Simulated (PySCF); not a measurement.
# SrO (SMILES [O][Sr]): CCSDT/STO-3G

What is the vertical singlet–triplet gap of SrO at CCSDT/STO-3G? 

The calculation is run with PySCF 2.14.0.

13 further runs of the same task are left out: 3 that didn't finish, 10 set aside as unsound or not needed.

**1. Starting point**

SrO: 2 atoms, total charge 0, spin state singlet. As SMILES, `[O][Sr]`. Geometry: a GFN2-xTB relaxation, a rough one for these elements and not checked as a minimum.

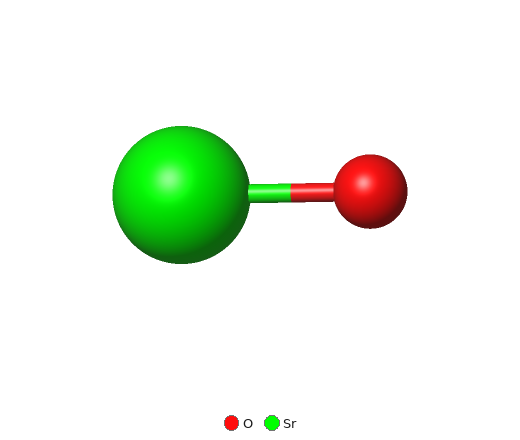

Viewed from a chosen angle; oxygen red, strontium green.

**2. A single-point energy at CCSDT/STO-3G**

File calc.py:

```python
from pyscf import gto, scf, cc

mol = gto.M(
    atom='O 0.000000 0.000000 0.000000; Sr 0.000000 0.000000 2.003170',
    basis='sto-3g',
    charge=0,
    verbose=4,
    spin=0,
    max_memory=1860,
)

mf = scf.RHF(mol)
mf.conv_tol = 1e-10
mf.kernel()
if not mf.converged:
    mf = mf.newton().run(mf.mo_coeff, mf.mo_occ)

mycc = cc.CCSDT(mf, frozen=15)
mycc.kernel()
energy = mycc.e_tot
print('E = %.10f Eh' % energy)
```

The run is started by

```
$ OMP_NUM_THREADS=1 python calc.py
```

The log of the run:

```text
PySCF version 2.14.0

[INPUT] num. atoms = 2
[INPUT] num. electrons = 46
[INPUT] charge = 0
[INPUT] spin (= nelec alpha-beta = 2S) = 0
[INPUT] symmetry False subgroup None
[INPUT] Mole.unit = angstrom
[INPUT] Symbol           X                Y                Z      unit          X                Y                Z       unit  Magmom
[INPUT]  1 O      0.000000000000   0.000000000000   0.000000000000 AA    0.000000000000   0.000000000000   0.000000000000 Bohr   0.0
[INPUT]  2 Sr     0.000000000000   0.000000000000   2.003170000000 AA    0.000000000000   0.000000000000   3.785442680945 Bohr   0.0

nuclear repulsion = 80.3076484370673
number of shells = 13
number of NR pGTOs = 81
number of NR cGTOs = 27
basis = sto-3g
ecp = {}

******** <class 'pyscf.scf.hf.RHF'> ********
method = RHF
initial guess = minao
damping factor = 0
level_shift factor = 0
DIIS = <class 'pyscf.scf.diis.CDIIS'>
diis_start_cycle = 1
diis_space = 8
diis_damp = 0
SCF conv_tol = 1e-10
SCF conv_tol_grad = None
SCF max_cycles = 50
direct_scf = True
direct_scf_tol = 1e-13
Set gradient conv threshold to 1e-05
Initial guess from minao.
init E= -3167.49983405968
  HOMO = -0.498241450100071  LUMO = -0.1645178403723  gap/eV = 9.08108
cycle= 1 E= -3172.21505245831  delta_E= -4.72  |g|= 0.568  |ddm|=    3
  HOMO = 0.301983429700725  LUMO = 0.445689378955888  gap/eV = 3.91044
cycle= 2 E= -3167.55505821884  delta_E= 4.66  |g|= 3.17  |ddm|=  6.5
  HOMO = 0.158047071878848  LUMO = 0.25838823456991  gap/eV = 2.73042
cycle= 3 E= -3172.28447427369  delta_E= -4.73  |g|= 1.14  |ddm|=  4.1
  HOMO = 0.0576968792160136  LUMO = 0.336234909694672  gap/eV = 7.57941
cycle= 4 E= -3172.41210665029  delta_E= -0.128  |g|= 0.913  |ddm|= 0.73
  HOMO = -0.0540204881449793  LUMO = 0.344800195679131  gap/eV = 10.85246
cycle= 5 E= -3172.6936598215  delta_E= -0.282  |g|= 0.213  |ddm|= 1.57
  HOMO = -0.0343996589953093  LUMO = 0.248217988444955  gap/eV = 7.69042
cycle= 6 E= -3172.72996087677  delta_E= -0.0363  |g|= 0.105  |ddm|= 0.539
  HOMO = -0.0678170423137904  LUMO = 0.266701016220009  gap/eV = 9.10270
cycle= 7 E= -3172.74600954385  delta_E= -0.016  |g|= 0.0163  |ddm|= 0.63
  HOMO = -0.0576890066536535  LUMO = 0.25616245588678  gap/eV = 8.54033
cycle= 8 E= -3172.74649523256  delta_E= -0.000486  |g|= 0.00382  |ddm|= 0.108
  HOMO = -0.0586335861311752  LUMO = 0.257596345117948  gap/eV = 8.60505
cycle= 9 E= -3172.74652362799  delta_E= -2.84e-05  |g|= 0.000637  |ddm|= 0.031
  HOMO = -0.0586638752264969  LUMO = 0.257308265370611  gap/eV = 8.59804
cycle= 10 E= -3172.74652400335  delta_E= -3.75e-07  |g|= 4.67e-05  |ddm|= 0.00325
  HOMO = -0.0585846721827398  LUMO = 0.257198668325288  gap/eV = 8.59290
cycle= 11 E= -3172.74652400475  delta_E= -1.4e-09  |g|= 1.2e-05  |ddm|= 0.000242
  HOMO = -0.0585866773046921  LUMO = 0.257208264914694  gap/eV = 8.59322
cycle= 12 E= -3172.74652400501  delta_E= -2.56e-10  |g|= 1.11e-06  |ddm|= 9.31e-05
  HOMO = -0.0585865017114763  LUMO = 0.257207892155328  gap/eV = 8.59320
cycle= 13 E= -3172.746524005  delta_E= 6.37e-12  |g|= 4.14e-08  |ddm|= 8.14e-06
  HOMO = -0.0585865500416614  LUMO = 0.257207991435043  gap/eV = 8.59321
Extra cycle  E= -3172.74652400501  delta_E= -5.46e-12  |g|= 2.47e-08  |ddm|= 2.03e-07
converged SCF energy = -3172.74652400501

******** <class 'pyscf.cc.rccsdt.RCCSDT'> ********
RCCSDT nocc = 8, nmo = 12
Allocating only the i<=j<=k part of the T3 amplitude in memory
frozen orbitals 15
max_cycle = 50
conv_tol = 1e-07
conv_tol_normt = 1e-06
diis with the T3 amplitude
diis_space = 6
diis_start_cycle = 0
diis_start_energy_diff = 1e+09
einsum_backend: numpy
_make_eris_incore_RCCSDT
blksize  8    blksize_oovv  4    blksize_oooo  4    blksize_vvvv  1

WARN: A large `blksize` is being used, which may cause large memory consumption
      for storing contraction intermediates. If memory is sufficient, consider using
      `pyscf.cc.rccsdt_highm.RCCSDT` instead.

Approximate memory usage estimate
    T3 memory                60.0 KB
    R3 memory                60.0 KB
    Symmetrized T3 memory    36.0 KB
    ERIs memory               162 KB
    T1-ERIs memory            162 KB
    Intermediates memory      162 KB
    Block workspace          96.0 KB
    T3 einsum buffer         96.0 KB
Total estimated memory        834 KB
Init t2, MP2 energy = -3172.812918105129  E_corr(MP2) -0.066394100123
Init E_corr(RCCSDT) = -0.0663941001231104
cycle =  1  E_corr(RCCSDT) = -0.079903457250  dE = -1.350935712672e-02  norm(d tamps) = 1.18847527e-01
cycle =  2  E_corr(RCCSDT) = -0.093503619245  dE = -1.360016199524e-02  norm(d tamps) = 8.35471437e-02
cycle =  3  E_corr(RCCSDT) = -0.101018830301  dE = -7.515211055621e-03  norm(d tamps) = 6.20587469e-02
cycle =  4  E_corr(RCCSDT) = -0.117201048207  dE = -1.618221790679e-02  norm(d tamps) = 4.94811706e-02
cycle =  5  E_corr(RCCSDT) = -0.118267884227  dE = -1.066836019221e-03  norm(d tamps) = 2.12188175e-02
cycle =  6  E_corr(RCCSDT) = -0.119335365244  dE = -1.067481017420e-03  norm(d tamps) = 1.47041584e-02
cycle =  7  E_corr(RCCSDT) = -0.121064233051  dE = -1.728867806853e-03  norm(d tamps) = 6.40259503e-03
cycle =  8  E_corr(RCCSDT) = -0.120628684590  dE =  4.355484611441e-04  norm(d tamps) = 2.53826688e-03
cycle =  9  E_corr(RCCSDT) = -0.120811894694  dE = -1.832101045222e-04  norm(d tamps) = 1.57272718e-03
cycle = 10  E_corr(RCCSDT) = -0.120866867359  dE = -5.497266505952e-05  norm(d tamps) = 8.39529424e-04
cycle = 11  E_corr(RCCSDT) = -0.120940261347  dE = -7.339398756537e-05  norm(d tamps) = 5.89389909e-04
cycle = 12  E_corr(RCCSDT) = -0.120933524453  dE =  6.736893484155e-06  norm(d tamps) = 3.68810517e-04
cycle = 13  E_corr(RCCSDT) = -0.120917397873  dE =  1.612658060023e-05  norm(d tamps) = 2.21183326e-04
cycle = 14  E_corr(RCCSDT) = -0.120894359294  dE =  2.303857838795e-05  norm(d tamps) = 1.38961196e-04
cycle = 15  E_corr(RCCSDT) = -0.120884034383  dE =  1.032491161769e-05  norm(d tamps) = 5.80580212e-05
cycle = 16  E_corr(RCCSDT) = -0.120877672285  dE =  6.362098193102e-06  norm(d tamps) = 3.07266579e-05
cycle = 17  E_corr(RCCSDT) = -0.120876230208  dE =  1.442076287592e-06  norm(d tamps) = 1.32175398e-05
cycle = 18  E_corr(RCCSDT) = -0.120876326748  dE = -9.653990941383e-08  norm(d tamps) = 6.64824596e-06
cycle = 19  E_corr(RCCSDT) = -0.120876672205  dE = -3.454567432115e-07  norm(d tamps) = 4.35568178e-06
cycle = 20  E_corr(RCCSDT) = -0.120876647296  dE =  2.490867032079e-08  norm(d tamps) = 2.49238754e-06
cycle = 21  E_corr(RCCSDT) = -0.120876765353  dE = -1.180565322723e-07  norm(d tamps) = 1.51342310e-06
cycle = 22  E_corr(RCCSDT) = -0.120876725038  dE =  4.031461837972e-08  norm(d tamps) = 1.08699318e-06
cycle = 23  E_corr(RCCSDT) = -0.120876698767  dE =  2.627086446993e-08  norm(d tamps) = 4.87472083e-07
RCCSDT converged
E(RCCSDT) = -3172.867400703774   E_corr = -0.1208766987674315
E_corr(same-spin) = -0.0161014626992089
E_corr(oppo-spin) = -0.104775236068223
E = -3172.8674007038 Eh
```

Wall time 1.4 s (1 thread of Arm Neoverse V1, shared host); peak memory 0.1 GiB.

**3. The triplet**

File job.py:

```python
from pyscf import gto, cc

molecule = gto.Mole()
molecule.atom = '''
O      0.000000     0.000000     0.000000
Sr     0.000000     0.000000     3.785443
'''
molecule.verbose = 3
molecule.max_memory = 1860
molecule.charge = 0
molecule.basis = 'sto-3g'
molecule.unit = 'bohr'
molecule.spin = 2
molecule.build()

mf = molecule.UHF()
mf.conv_tol = 1e-10
mf.kernel()
if not mf.converged:
    mf = mf.newton().run(mf.mo_coeff, mf.mo_occ)

mycc = cc.CCSDT(mf, frozen=15)
mycc.kernel()
e_tot = mycc.e_tot
print('E(%s) = %.9f' % ('CCSDT', e_tot))
```

The run is started by

```
$ OMP_NUM_THREADS=1 python job.py
```

The log of the run:

```text
WARN: HOMO -0.164517840630027 >= LUMO -0.49824145741677

converged SCF energy = -3172.79841297635  <S^2> = 2.0006527  2S+1 = 3.0004351
_make_eris_incore_UCCSDT

WARN: A large `blksize_v_aaa` is being used, which may cause large memory consumption
      for storing contraction intermediates. If memory is sufficient, consider using
      `pyscf.cc.uccsdt_highm.UCCSDT` instead.

WARN: A large `blksize_v_aab` is being used, which may cause large memory consumption
      for storing contraction intermediates. If memory is sufficient, consider using
      `pyscf.cc.uccsdt_highm.UCCSDT` instead.

UCCSDT converged
E(UCCSDT) = -3172.831233688187   E_corr = -0.03282071183176138
E_corr(same-spin) = -0.00826746691311785
E_corr(oppo-spin) = -0.0245532449186435
E(CCSDT) = -3172.831233688
```

It took 3 s on 1 thread of Arm Neoverse V1, shared host; peak memory 0.12 GiB.

**4. What came out**

At CCSDT/STO-3G, 15 core orbitals frozen:

| quantity | value |
| --- | --- |
| singlet: total energy | -3172.86740 Eh |
| singlet: dipole moment (Hartree–Fock density) | 2.21 D |
| singlet: HOMO energy (Hartree–Fock orbitals) | -1.59 eV |
| singlet: LUMO energy (Hartree–Fock orbitals) | 7.00 eV |
| singlet: HOMO–LUMO gap (Hartree–Fock orbitals) | 8.59 eV |
| singlet: correlation energy (15 core orbitals frozen) | -120.9 mEh |
| singlet: T1 diagnostic | 0.079 |
| triplet: total energy | -3172.83123 Eh |
| triplet: dipole moment (Hartree–Fock density) | 4.16 D |
| triplet: HOMO energy (Hartree–Fock orbitals) (highest over α and β) | -1.91 eV |
| triplet: LUMO energy (Hartree–Fock orbitals) (lowest over α and β) | 5.90 eV |
| triplet: correlation energy (15 core orbitals frozen) | -32.8 mEh |
| triplet: ⟨S²⟩ of the reference determinant | 2.001 |
| triplet: T1 diagnostic | 0.024 |
| vertical energy of the triplet above the singlet | 0.984 eV |

**Reading.** At this shape the triplet lies 0.98 eV (22.7 kcal/mol) above the singlet. In a minimal basis such a difference can be off by several eV, whatever the method. The T1 diagnostic (singlet) of 0.079 is above the customary mark for such species, so a single reference may not serve. Relativity is left out (singlet) although the molecule holds a heavy atom. Relativity is left out (triplet) although the molecule holds a heavy atom.
